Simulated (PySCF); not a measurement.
# C4H8O2Si2: what the fields show

Input

```
{"job": {"kind": "uv", "xc": "PBE0", "basis": "def2-SVPD", "nstates": 8, "ntriplets": 3}, "charge": 0, "multiplicity": 1}
C     -3.077857     1.626510     1.467586
C     -2.304505     1.009604     0.784796
Si    -1.060649     0.045448    -0.223186
O     -1.871047    -1.218866    -0.887786
O     -0.582895     0.933965    -1.499039
Si     0.792077    -0.536199     1.003219
C      2.427003    -0.609362     0.067814
C      2.622957    -0.157047    -1.161271
H     -3.759489     2.172523     2.055432
H     -2.289813    -1.876683    -0.343682
H     -1.176336     1.076052    -2.232994
H      0.984671     0.381774     2.139426
H      0.611154    -1.874131     1.609593
H      3.268106    -1.048082     0.594775
H      3.582788    -0.209584    -1.655469
H      1.826236     0.293023    -1.730625
```

Command:

```sh
OMP_NUM_THREADS=1 python probes_run.py task.json out
```

Geometry: GFN2-xTB.

Method: PySCF, PBE0/def2-SVPD, SCF density, gas phase.

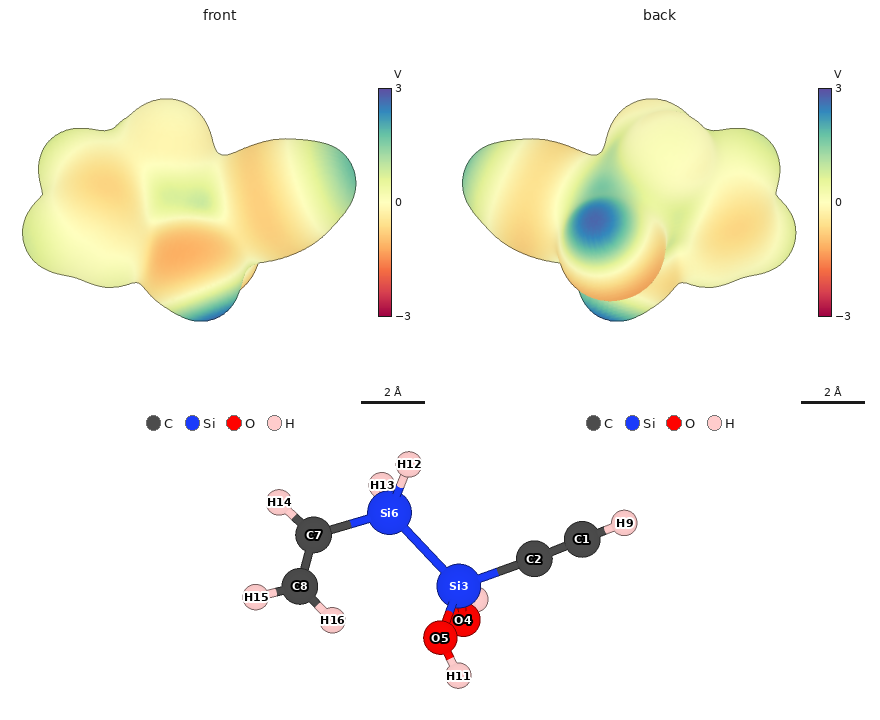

Figure 1. The molecular electrostatic potential painted on the density surface at 0.002 e/bohr³, seen from the front and from behind; red is negative and blue positive. The bare structure is drawn below in the same view.

Question: Where is the surface potential most negative and most positive?

Answer: The most negative region (about −1.2 V) lies over O4 and O5, the most positive (about +2.6 V) over H10 and H11.

Question: What dipole moment does the calculation give?

Answer: Its dipole moment is 1.12 D.

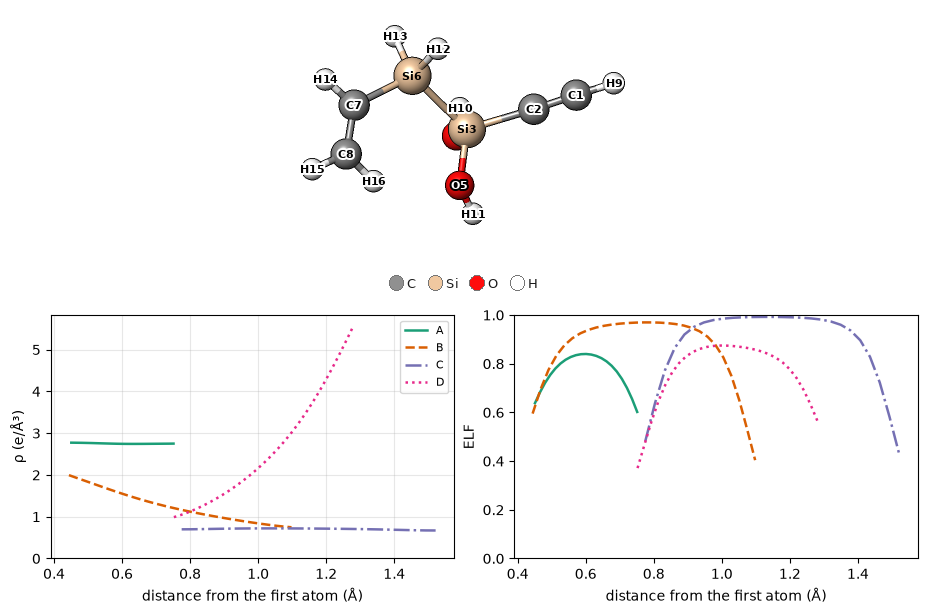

Figure 2. Total electron density and electron localisation function along straight lines between neighbouring atoms. The curves leave out the atomic cores. The structure is drawn too.

Question: Which curve belongs to which contact (C–C, C–Si, Si–O and Si–Si)? The first atom named is at distance zero.

Answer: Curve A: C–C (1.20 Å): ρ is about 2.7 e/Å³ halfway; the ELF peaks at about 0.85 between the atoms: a short, multiple covalent bond. Curve B: C–Si (1.87 Å): ρ at the midpoint is about 0.92 e/Å³; the ELF peaks at about 0.95 between the atoms, as expected for a covalent bond. Curve C: Si–Si (2.30 Å): ρ at the midpoint is about 0.72 e/Å³; the ELF peaks at about 1 between the atoms (a covalent bond). Curve D: Si–O (1.63 Å): ρ is about 1.2 e/Å³ halfway; the ELF peaks at about 0.85 between the atoms, as expected for a short, strongly polar bond.

Time and hardware: the TDDFT PBE0/def2-SVPD run behind this (16 atoms in its input) took 81 s of wall time on one thread of Intel Xeon at 2.7 GHz, with a peak memory of 0.98 GiB. The host was shared with other jobs, which can slow a run.
